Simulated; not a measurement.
# How the lattice of KF takes up heat

KF in the hexagonal space group P6₃/mmc; a = 4.549 Å and c = 5.373 Å. The phonons behind the curve were computed with PBE from force constants that density-functional perturbation theory gave on 3 × 3 × 2 wavevectors, at the computed lattice constants.

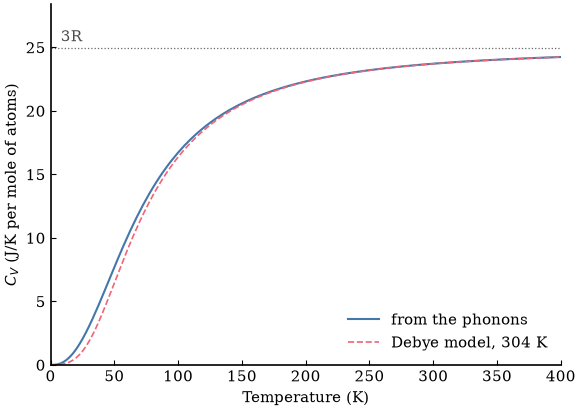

At 300 K the heat capacity is 23.7 J/K per mole of atoms, 95 % of the classical 3R = 24.9. It passes half of the classical value at 72 K. The highest phonon frequency is 298 cm⁻¹, which corresponds to 428 K: far below that temperature the stiffest modes are hardly excited. The dashed line is a Debye model with 304 K, taken from the second moment of the spectrum. It departs most near 40 K, where it is 1.3 J/K lower than the sum over the computed modes. The calculation is harmonic and at constant volume, so a measured heat capacity at constant pressure lies somewhat higher at high temperature.

The structure was drawn up for calculations; no measured crystal of this kind stands behind it.

Cost of the run (DFPT phonons, PBE, KF, 4 atoms, k-mesh 6×6×4, cutoff 420 eV, q-mesh 3×3×2): 64 s of wall time on 4 threads of Intel Xeon Platinum 8488C (Sapphire Rapids), shared host.
